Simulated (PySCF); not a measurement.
# C₂H₅NSi: core binding energies at several levels of theory

How much do the core binding energies of C₂H₅NSi (`N#CC[SiH3]`) depend on the level of theory, and what does each level cost?

Computed with PySCF 2.14.0, with density-fitted response routines of our own, on a single molecule in the gas phase. Atoms count from 0, in the outputs and in this text.

**1. The starting structure**

9 atoms, charge 0, multiplicity 1; geometry from: GFN2-xTB. The atoms were then displaced at random by about 0.01 Å, so the start is not that level's minimum.

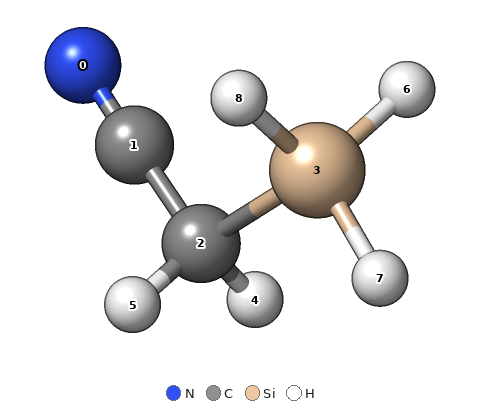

The starting geometry (nitrogen blue, carbon grey, silicon light orange, hydrogen white), atoms numbered.

**2. Geometry optimisation at PBE0-D3(BJ)/def2-SVP**

The job: settings as JSON, then the geometry in Å.

```
{"job": {"xc": "PBE0", "basis": "def2-SVP", "d3": "d3bj", "grid": 1, "shake": 0.01, "kind": "geom"}, "charge": 0, "multiplicity": 1}
N     -1.808400     1.775350     0.776400
C     -1.360670     0.833180     0.373000
C     -0.751770    -0.351970    -0.122460
Si     1.213310    -0.158650    -0.113290
H     -1.096560    -0.550010    -1.135690
H     -1.036730    -1.181870     0.516310
H      1.550510     0.957310    -0.974870
H      1.727830    -1.415850    -0.635460
H      1.620290     0.075360     1.282330
```

The run is started by

```bash
$ OMP_NUM_THREADS=1 python probes_run.py task.json out
```

This one command runs all jobs of the session in turn.

Output:

```text
step   0  E = -422.96447273  max force = 0.095432
step   1  E = -422.97113396  max force = 0.009598
step   2  E = -422.97206815  max force = 0.003001
step   3  E = -422.97213055  max force = 0.000390
step   4  E = -422.97213880  max force = 0.000390
optimisation converged
```

It took 11 s on 1 thread of Arm Neoverse V1, shared host; peak memory 0.36 GiB.

Along the way:

| step | energy from step 0 (eV) | largest force component (eV/Å) |
| --- | --- | --- |
| 0 | 0.0000 | 4.9073 |
| 1 | -0.1813 | 0.4935 |
| 2 | -0.2067 | 0.1543 |
| 3 | -0.2084 | 0.0201 |
| 4 | -0.2086 | 0.0201 |

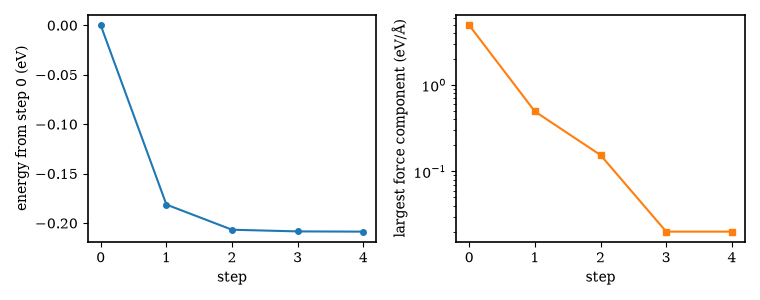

Energy and largest force along the relaxation.

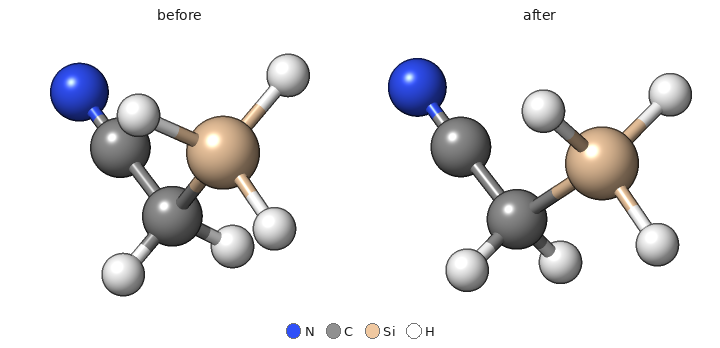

The geometry before (left) and after (right).

Close pairs (by a distance rule), those that changed most:

```
  bond  before (Å)  after (Å)  change (Å)
C2–Si3       1.975      1.908      -0.066
Si3–H6       1.450      1.490      +0.040
 N0–C1       1.118      1.158      +0.040
Si3–H7       1.455      1.492      +0.037
 C1–C2       1.422      1.448      +0.027
Si3–H8       1.472      1.490      +0.018
 C2–H5       1.085      1.102      +0.017
 C2–H4       1.088      1.102      +0.014
```

The final coordinates are the input of the step that follows.

```
                         at the end point                 value
rotational constants (GHz, main isotopes)  18.884, 2.965, 2.688
                        dipole moment (D)                  3.82
```

**3. Core holes by ΔSCF: SCAN, X2C**

The job: settings as JSON, then the geometry in Å.

```
{"job": {"kind": "xps"}, "charge": 0, "multiplicity": 1}
N     -1.404674     1.678507     1.193011
C     -0.993975     0.695450     0.738885
C     -0.444147    -0.512921     0.160381
Si     1.369797    -0.308213    -0.396218
H     -1.052815    -0.816273    -0.707157
H     -0.497949    -1.331351     0.897049
H      1.458888     0.790151    -1.398965
H      1.799631    -1.599768    -1.008139
H      2.220043     0.002623     0.787228
```

Method: delta-SCF UKS SCAN, pcX-2 on the ionised atom, pcseg-1 elsewhere, spin-free X2C.

Output:

```text
ground state, core basis on atom 0 (N), 116 functions
  cycle   1  E = -423.92673922  |g| = 4.40e-01
  cycle   2  E = -423.73186431  |g| = 1.01e+00
  cycle   3  E = -423.96428493  |g| = 2.13e-01
  cycle   4  E = -423.97512991  |g| = 3.43e-02
  cycle   5  E = -423.97540878  |g| = 1.12e-02
  cycle   6  E = -423.97543324  |g| = 4.69e-03
  cycle   7  E = -423.97543935  |g| = 7.92e-04
  cycle   8  E = -423.97543846  |g| = 1.66e-04
  E(ground) = -424.01031586 Eh
hole in N 1s of atom 0
  cycle   1  E = -408.39083293  |g| = 1.84e+00
  cycle   2  E = -406.20029187  |g| = 2.52e+00
  cycle   3  E = -408.87726965  |g| = 5.80e-01
  cycle   4  E = -409.01985063  |g| = 3.59e-01
  cycle   5  E = -409.08021737  |g| = 1.76e-01
  cycle   6  E = -409.09203579  |g| = 3.96e-02
  cycle   7  E = -409.09276585  |g| = 2.03e-02
  cycle   8  E = -409.09306133  |g| = 7.62e-03
  cycle   9  E = -409.09316012  |g| = 4.05e-03
  cycle  10  E = -409.09318975  |g| = 8.75e-04
  cycle  11  E = -409.09319069  |g| = 3.58e-04
  E(ion) = -409.12770281 Eh   <S^2> = 0.8085   hole on atom = 1.000   binding energy = 404.977 eV
ground state, core basis on atom 1 (C), 116 functions
  cycle   1  E = -423.96568444  |g| = 5.79e-02
  cycle   2  E = -423.96535038  |g| = 4.26e-02
  cycle   3  E = -423.96485908  |g| = 6.30e-02
  cycle   4  E = -423.96574722  |g| = 6.48e-03
  cycle   5  E = -423.96575786  |g| = 3.88e-04
  E(ground) = -424.00415388 Eh
hole in C 1s of atom 1
  cycle   1  E = -412.67987101  |g| = 1.50e+00
  cycle   2  E = -408.84651828  |g| = 2.47e+00
  cycle   3  E = -412.65309324  |g| = 8.94e-01
  cycle   4  E = -412.88123291  |g| = 9.02e-01
  cycle   5  E = -413.20808773  |g| = 1.69e-01
  cycle   6  E = -413.21955770  |g| = 6.53e-02
  cycle   7  E = -413.22189113  |g| = 1.92e-02
  cycle   8  E = -413.22222052  |g| = 8.84e-03
  cycle   9  E = -413.22237114  |g| = 5.19e-03
  cycle  10  E = -413.22247065  |g| = 2.46e-03
  cycle  11  E = -413.22249069  |g| = 9.75e-04
  cycle  12  E = -413.22249176  |g| = 4.06e-04
  E(ion) = -413.25880506 Eh   <S^2> = 0.8218   hole on atom = 1.000   binding energy = 292.396 eV
ground state, core basis on atom 2 (C), 116 functions
  cycle   1  E = -423.96211441  |g| = 6.04e-02
  cycle   2  E = -423.96145728  |g| = 5.90e-02
  cycle   3  E = -423.96141386  |g| = 6.03e-02
  cycle   4  E = -423.96222361  |g| = 9.97e-03
  cycle   5  E = -423.96224899  |g| = 5.51e-04
  cycle   6  E = -423.96224726  |g| = 1.19e-04
  E(ground) = -423.99838404 Eh
hole in C 1s of atom 2
  cycle   1  E = -412.66341937  |g| = 1.51e+00
  cycle   2  E = -411.49354778  |g| = 2.12e+00
  cycle   3  E = -412.82365962  |g| = 9.34e-01
  cycle   4  E = -413.09010910  |g| = 5.53e-01
  cycle   5  E = -413.22713474  |g| = 8.46e-02
  cycle   6  E = -413.22992808  |g| = 1.94e-02
  cycle   7  E = -413.23012995  |g| = 5.94e-03
  cycle   8  E = -413.23016164  |g| = 2.23e-03
  cycle   9  E = -413.23017067  |g| = 1.30e-03
  cycle  10  E = -413.23017530  |g| = 6.27e-04
  cycle  11  E = -413.23017651  |g| = 3.24e-04
  E(ion) = -413.26493161 Eh   <S^2> = 0.7687   hole on atom = 1.000   binding energy = 292.072 eV
ground state, core basis on atom 3 (Si), 127 functions
  cycle   1  E = -424.05458034  |g| = 2.87e-01
  cycle   2  E = -424.05464712  |g| = 3.51e-02
  cycle   3  E = -424.05459377  |g| = 2.89e-02
  cycle   4  E = -424.05466365  |g| = 1.95e-02
  cycle   5  E = -424.05475114  |g| = 3.39e-03
  cycle   6  E = -424.05475238  |g| = 3.14e-04
  E(ground) = -424.04911617 Eh
hole in Si 1s of atom 3
  cycle   1  E = -355.10570441  |g| = 4.35e+00
  cycle   2  E = -355.24255227  |g| = 2.10e+00
  cycle   3  E = -355.67620051  |g| = 9.48e-01
  cycle   4  E = -355.87582969  |g| = 7.61e-01
  cycle   5  E = -356.12997667  |g| = 2.48e-01
  cycle   6  E = -356.16060933  |g| = 3.32e-02
  cycle   7  E = -356.16109804  |g| = 1.58e-02
  cycle   8  E = -356.16122528  |g| = 5.04e-03
  cycle   9  E = -356.16123761  |g| = 1.28e-03
  cycle  10  E = -356.16124015  |g| = 3.24e-04
  E(ion) = -356.16331909 Eh   <S^2> = 0.7525   hole on atom = 1.000   binding energy = 1847.267 eV
hole in Si 2p of atom 3
  cycle   1  E = -419.76370725  |g| = 1.23e+00
  cycle   2  E = -419.65799467  |g| = 1.06e+00
  cycle   3  E = -419.97860048  |g| = 4.63e-01
  cycle   4  E = -420.04743112  |g| = 2.83e-01
  cycle   5  E = -420.08188989  |g| = 6.36e-02
  cycle   6  E = -420.08405950  |g| = 1.20e-02
  cycle   7  E = -420.08413263  |g| = 4.78e-03
  cycle   8  E = -420.08414421  |g| = 1.45e-03
  cycle   9  E = -420.08414344  |g| = 3.71e-04
  E(ion) = -420.09012454 Eh   <S^2> = 0.7524   hole on atom = 1.002   binding energy = 107.730 eV
  2p3/2 = 107.510 eV   2p1/2 = 108.133 eV
```

Wall time 18 s (1 thread of Arm Neoverse V1, shared host); peak memory 0.39 GiB.

Binding energies by hole, beside the orbital energy of the ground state; the difference holds orbital relaxation and, for a density functional, its self-interaction error:

```csv
hole,stands for,environment,ΔSCF (eV; 2p as the shell's mean),−ε (eV),⟨S²⟩
N1s on N0,N0,nitrile nitrogen,404.98,385.9,0.809
C1s on C1,C1,nitrile carbon,292.40,274.7,0.822
C1s on C2,C2,"sp3 CH2 bonded to Si, α to a nitrile",292.07,275.1,0.769
Si1s on Si3,Si3,"silicon bonded to C, 3 H",1847.27,1794.0,0.752
Si2p on Si3,Si3,"silicon bonded to C, 3 H",107.72,96.8,0.752
```

With the spin-orbit splitting: Si3 2p3/2 107.51, 2p1/2 108.13 eV. The table gives each 2p level as the mean over the whole 2p shell (two parts 2p3/2, one part 2p1/2), which differs a little from the single hole in the log.

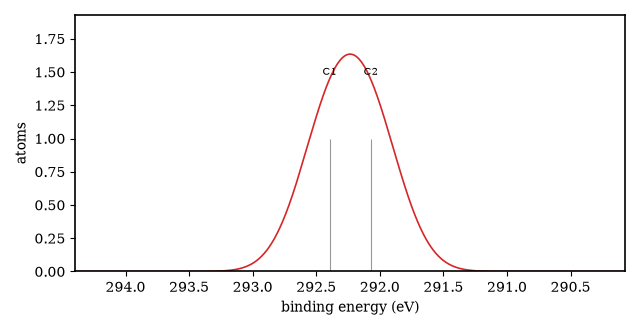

The C1s photoelectron lines, weighted by the number of atoms. Lines are broadened to a width of 0.60 eV (Gaussian).

**4. Core holes by ΔSCF: B3LYP, X2C**

Same as in step 3 but for these lines:

```diff
@@ -1,2 +1,2 @@
-{"job": {"kind": "xps"}, "charge": 0, "multiplicity": 1}
+{"job": {"kind": "xps", "xc": "B3LYP"}, "charge": 0, "multiplicity": 1}
 N     -1.404674     1.678507     1.193011
```

Method: delta-SCF UKS B3LYP, pcX-2 on the ionised atom, pcseg-1 elsewhere, spin-free X2C.

Output:

```text
ground state, core basis on atom 0 (N), 116 functions
  cycle   1  E = -424.02267745  |g| = 4.63e-01
  cycle   2  E = -423.81059132  |g| = 1.08e+00
  cycle   3  E = -424.07374878  |g| = 1.04e-01
  cycle   4  E = -424.07629581  |g| = 3.51e-02
  cycle   5  E = -424.07660740  |g| = 6.08e-03
  cycle   6  E = -424.07661724  |g| = 1.46e-03
  cycle   7  E = -424.07661690  |g| = 1.71e-04
  E(ground) = -424.07652916 Eh
hole in N 1s of atom 0
  cycle   1  E = -408.49877861  |g| = 1.85e+00
  cycle   2  E = -407.45354458  |g| = 2.26e+00
  cycle   3  E = -409.02765620  |g| = 6.20e-01
  cycle   4  E = -409.14389065  |g| = 3.15e-01
  cycle   5  E = -409.18852917  |g| = 5.50e-02
  cycle   6  E = -409.19025045  |g| = 1.95e-02
  cycle   7  E = -409.19045201  |g| = 6.01e-03
  cycle   8  E = -409.19048666  |g| = 2.26e-03
  cycle   9  E = -409.19049967  |g| = 1.04e-03
  cycle  10  E = -409.19050163  |g| = 3.02e-04
  E(ion) = -409.19040334 Eh   <S^2> = 0.7743   hole on atom = 1.000   binding energy = 405.072 eV
ground state, core basis on atom 1 (C), 116 functions
  cycle   1  E = -424.06902871  |g| = 5.41e-02
  cycle   2  E = -424.06759966  |g| = 8.92e-02
  cycle   3  E = -424.06916228  |g| = 2.50e-02
  cycle   4  E = -424.06929656  |g| = 3.76e-03
  cycle   5  E = -424.06930007  |g| = 2.63e-04
  E(ground) = -424.06923426 Eh
hole in C 1s of atom 1
  cycle   1  E = -412.78425059  |g| = 1.51e+00
  cycle   2  E = -411.86866603  |g| = 2.00e+00
  cycle   3  E = -413.01623075  |g| = 8.66e-01
  cycle   4  E = -413.26514069  |g| = 3.18e-01
  cycle   5  E = -413.31286666  |g| = 7.73e-02
  cycle   6  E = -413.31630301  |g| = 1.80e-02
  cycle   7  E = -413.31652580  |g| = 5.74e-03
  cycle   8  E = -413.31659069  |g| = 3.18e-03
  cycle   9  E = -413.31663586  |g| = 1.20e-03
  cycle  10  E = -413.31664092  |g| = 3.22e-04
  E(ion) = -413.31656231 Eh   <S^2> = 0.7812   hole on atom = 1.000   binding energy = 292.595 eV
ground state, core basis on atom 2 (C), 116 functions
  cycle   1  E = -424.06408852  |g| = 4.25e-02
  cycle   2  E = -424.06407062  |g| = 1.72e-02
  cycle   3  E = -424.06409584  |g| = 1.39e-02
  cycle   4  E = -424.06414024  |g| = 2.69e-03
  cycle   5  E = -424.06414155  |g| = 3.63e-04
  E(ground) = -424.06395900 Eh
hole in C 1s of atom 2
  cycle   1  E = -412.77155884  |g| = 1.52e+00
  cycle   2  E = -411.99262879  |g| = 1.91e+00
  cycle   3  E = -413.11306206  |g| = 7.07e-01
  cycle   4  E = -413.22611399  |g| = 4.88e-01
  cycle   5  E = -413.32908014  |g| = 5.15e-02
  cycle   6  E = -413.33021478  |g| = 1.22e-02
  cycle   7  E = -413.33029581  |g| = 2.25e-03
  cycle   8  E = -413.33030064  |g| = 6.36e-04
  cycle   9  E = -413.33030075  |g| = 2.81e-04
  E(ion) = -413.33014401 Eh   <S^2> = 0.7593   hole on atom = 1.000   binding energy = 292.082 eV
ground state, core basis on atom 3 (Si), 127 functions
  cycle   1  E = -424.12997480  |g| = 1.64e-01
  cycle   2  E = -424.13006397  |g| = 3.69e-02
  cycle   3  E = -424.13009737  |g| = 2.39e-02
  cycle   4  E = -424.13015646  |g| = 1.45e-02
  cycle   5  E = -424.13020153  |g| = 2.17e-03
  cycle   6  E = -424.13020153  |g| = 2.44e-04
  E(ground) = -424.13000198 Eh
hole in Si 1s of atom 3
  cycle   1  E = -355.21918548  |g| = 4.39e+00
  cycle   2  E = -355.59122904  |g| = 1.98e+00
  cycle   3  E = -356.07806370  |g| = 6.66e-01
  cycle   4  E = -356.14978261  |g| = 5.57e-01
  cycle   5  E = -356.28132195  |g| = 1.60e-01
  cycle   6  E = -356.29364776  |g| = 1.74e-02
  cycle   7  E = -356.29378026  |g| = 8.12e-03
  cycle   8  E = -356.29381552  |g| = 1.21e-03
  cycle   9  E = -356.29381612  |g| = 3.14e-04
  E(ion) = -356.29358372 Eh   <S^2> = 0.7519   hole on atom = 1.000   binding energy = 1845.923 eV
hole in Si 2p of atom 3
  cycle   1  E = -419.84721041  |g| = 1.22e+00
  cycle   2  E = -419.87439094  |g| = 9.59e-01
  cycle   3  E = -420.13289218  |g| = 2.89e-01
  cycle   4  E = -420.15320349  |g| = 2.06e-01
  cycle   5  E = -420.17106246  |g| = 3.90e-02
  cycle   6  E = -420.17185532  |g| = 7.28e-03
  cycle   7  E = -420.17188461  |g| = 1.46e-03
  cycle   8  E = -420.17188538  |g| = 5.44e-04
  cycle   9  E = -420.17188535  |g| = 1.66e-04
  E(ion) = -420.17165239 Eh   <S^2> = 0.7526   hole on atom = 1.002   binding energy = 107.712 eV
  2p3/2 = 107.492 eV   2p1/2 = 108.110 eV
```

Run time: 18 s. Hardware: 1 thread of Arm Neoverse V1, shared host; peak memory 0.48 GiB.

Binding energies by hole, beside the orbital energy of the ground state; the difference holds orbital relaxation and, for a density functional, its self-interaction error:

| hole | stands for | environment | ΔSCF (eV; 2p as the shell's mean) | −ε (eV) | ⟨S²⟩ |
| --- | --- | --- | --- | --- | --- |
| N1s on N0 | N0 | nitrile nitrogen | 405.07 | 389.7 | 0.774 |
| C1s on C1 | C1 | nitrile carbon | 292.60 | 278.2 | 0.781 |
| C1s on C2 | C2 | sp3 CH2 bonded to Si, α to a nitrile | 292.08 | 278.4 | 0.759 |
| Si1s on Si3 | Si3 | silicon bonded to C, 3 H | 1845.92 | 1803.5 | 0.752 |
| Si2p on Si3 | Si3 | silicon bonded to C, 3 H | 107.70 | 99.4 | 0.753 |

With the spin-orbit splitting: Si3 2p3/2 107.49, 2p1/2 108.11 eV. The table gives each 2p level as the mean over the whole 2p shell (two parts 2p3/2, one part 2p1/2), which differs a little from the single hole in the log.

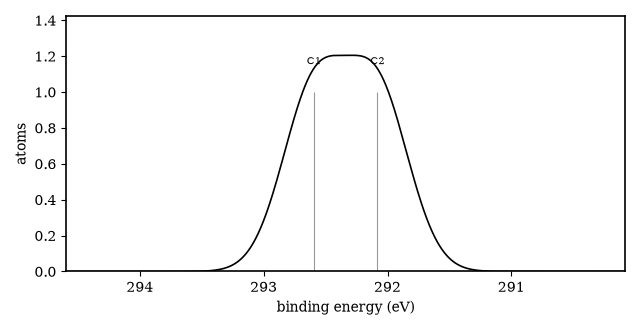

The C1s photoelectron lines, weighted by the number of atoms. Lines are broadened to a width of 0.60 eV (Gaussian).

**5. Core-electron binding energies: PBE0, X2C**

Same as in step 4 but for these lines:

```diff
@@ -1,2 +1,2 @@
-{"job": {"kind": "xps", "xc": "B3LYP"}, "charge": 0, "multiplicity": 1}
+{"job": {"kind": "xps", "xc": "PBE0"}, "charge": 0, "multiplicity": 1}
 N     -1.404674     1.678507     1.193011
```

Level: delta-SCF UKS PBE0, pcX-2 on the ionised atom, pcseg-1 elsewhere, spin-free X2C.

Output:

```text
ground state, core basis on atom 0 (N), 116 functions
  cycle   1  E = -423.71289314  |g| = 4.29e-01
  cycle   2  E = -423.54876958  |g| = 9.65e-01
  cycle   3  E = -423.75879122  |g| = 7.09e-02
  cycle   4  E = -423.75993207  |g| = 3.09e-02
  cycle   5  E = -423.76017463  |g| = 4.26e-03
  cycle   6  E = -423.76017798  |g| = 1.40e-03
  cycle   7  E = -423.76017897  |g| = 1.67e-04
  E(ground) = -423.76014680 Eh
hole in N 1s of atom 0
  cycle   1  E = -408.19960615  |g| = 1.85e+00
  cycle   2  E = -407.36456233  |g| = 2.12e+00
  cycle   3  E = -408.74229522  |g| = 6.03e-01
  cycle   4  E = -408.85762010  |g| = 2.79e-01
  cycle   5  E = -408.89187234  |g| = 4.71e-02
  cycle   6  E = -408.89319791  |g| = 1.67e-02
  cycle   7  E = -408.89336921  |g| = 5.95e-03
  cycle   8  E = -408.89342183  |g| = 2.75e-03
  cycle   9  E = -408.89344595  |g| = 1.10e-03
  cycle  10  E = -408.89344854  |g| = 2.76e-04
  E(ion) = -408.89340312 Eh   <S^2> = 0.7828   hole on atom = 1.000   binding energy = 404.545 eV
ground state, core basis on atom 1 (C), 116 functions
  cycle   1  E = -423.75264921  |g| = 6.93e-02
  cycle   2  E = -423.75120279  |g| = 9.09e-02
  cycle   3  E = -423.75266568  |g| = 3.75e-02
  cycle   4  E = -423.75296990  |g| = 2.27e-03
  cycle   5  E = -423.75296973  |g| = 1.87e-04
  E(ground) = -423.75295657 Eh
hole in C 1s of atom 1
  cycle   1  E = -412.48864076  |g| = 1.51e+00
  cycle   2  E = -411.73417367  |g| = 1.88e+00
  cycle   3  E = -412.74230757  |g| = 8.32e-01
  cycle   4  E = -412.98339754  |g| = 2.70e-01
  cycle   5  E = -413.01826741  |g| = 6.35e-02
  cycle   6  E = -413.02065788  |g| = 1.51e-02
  cycle   7  E = -413.02088023  |g| = 6.49e-03
  cycle   8  E = -413.02099768  |g| = 3.99e-03
  cycle   9  E = -413.02108134  |g| = 1.17e-03
  cycle  10  E = -413.02108536  |g| = 3.38e-04
  E(ion) = -413.02105335 Eh   <S^2> = 0.7980   hole on atom = 1.000   binding energy = 292.030 eV
ground state, core basis on atom 2 (C), 116 functions
  cycle   1  E = -423.74810881  |g| = 5.86e-02
  cycle   2  E = -423.74810012  |g| = 1.68e-02
  cycle   3  E = -423.74809214  |g| = 1.83e-02
  cycle   4  E = -423.74815755  |g| = 6.05e-03
  cycle   5  E = -423.74816545  |g| = 2.66e-04
  E(ground) = -423.74802891 Eh
hole in C 1s of atom 2
  cycle   1  E = -412.47411246  |g| = 1.52e+00
  cycle   2  E = -411.88089489  |g| = 1.76e+00
  cycle   3  E = -412.85267222  |g| = 6.43e-01
  cycle   4  E = -412.95078724  |g| = 4.33e-01
  cycle   5  E = -413.03161820  |g| = 4.29e-02
  cycle   6  E = -413.03241684  |g| = 9.64e-03
  cycle   7  E = -413.03247042  |g| = 2.09e-03
  cycle   8  E = -413.03247516  |g| = 7.29e-04
  cycle   9  E = -413.03247602  |g| = 3.09e-04
  E(ion) = -413.03233681 Eh   <S^2> = 0.7623   hole on atom = 1.000   binding energy = 291.589 eV
ground state, core basis on atom 3 (Si), 127 functions
  cycle   1  E = -423.81246677  |g| = 2.08e-01
  cycle   2  E = -423.81249925  |g| = 3.06e-02
  cycle   3  E = -423.81236731  |g| = 3.54e-02
  cycle   4  E = -423.81258692  |g| = 1.59e-02
  cycle   5  E = -423.81264104  |g| = 1.59e-03
  cycle   6  E = -423.81264118  |g| = 1.68e-04
  E(ground) = -423.81247096 Eh
hole in Si 1s of atom 3
  cycle   1  E = -354.93330686  |g| = 4.38e+00
  cycle   2  E = -355.42332672  |g| = 1.85e+00
  cycle   3  E = -355.85641064  |g| = 5.62e-01
  cycle   4  E = -355.91119995  |g| = 4.59e-01
  cycle   5  E = -356.00013535  |g| = 1.26e-01
  cycle   6  E = -356.00776393  |g| = 1.25e-02
  cycle   7  E = -356.00783378  |g| = 5.47e-03
  cycle   8  E = -356.00785032  |g| = 8.77e-04
  cycle   9  E = -356.00785068  |g| = 2.67e-04
  E(ion) = -356.00765047 Eh   <S^2> = 0.7520   hole on atom = 1.000   binding energy = 1845.063 eV
hole in Si 2p of atom 3
  cycle   1  E = -419.54304633  |g| = 1.22e+00
  cycle   2  E = -419.62102149  |g| = 8.80e-01
  cycle   3  E = -419.83819580  |g| = 2.48e-01
  cycle   4  E = -419.85306519  |g| = 1.78e-01
  cycle   5  E = -419.86634848  |g| = 3.25e-02
  cycle   6  E = -419.86690068  |g| = 5.53e-03
  cycle   7  E = -419.86691741  |g| = 1.29e-03
  cycle   8  E = -419.86691839  |g| = 5.24e-04
  cycle   9  E = -419.86691931  |g| = 1.91e-04
  E(ion) = -419.86671583 Eh   <S^2> = 0.7532   hole on atom = 1.002   binding energy = 107.369 eV
  2p3/2 = 107.150 eV   2p1/2 = 107.765 eV
```

Run time: 17 s. Hardware: 1 thread of Arm Neoverse V1, shared host; peak memory 0.48 GiB.

The holes in one table. −ε is the ground-state orbital energy:

```
       hole  stands for                           environment  ΔSCF (eV; 2p as the shell's mean)  −ε (eV)   ⟨S²⟩
  N1s on N0          N0                      nitrile nitrogen                             404.54    391.5  0.783
  C1s on C1          C1                        nitrile carbon                             292.03    279.5  0.798
  C1s on C2          C2  sp3 CH2 bonded to Si, α to a nitrile                             291.59    279.8  0.762
Si1s on Si3         Si3              silicon bonded to C, 3 H                            1845.06   1807.3  0.752
Si2p on Si3         Si3              silicon bonded to C, 3 H                             107.35    100.2  0.753
```

With the spin-orbit splitting: Si3 2p3/2 107.15, 2p1/2 107.77 eV. The table gives each 2p level as the mean over the whole 2p shell (two parts 2p3/2, one part 2p1/2), which differs a little from the single hole in the log.

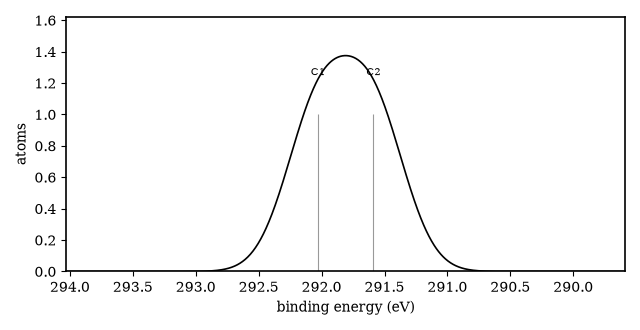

The C1s photoelectron lines, weighted by the number of atoms. Lines are broadened to a width of 0.60 eV (Gaussian).

(Part 1 of 3 ends here.)
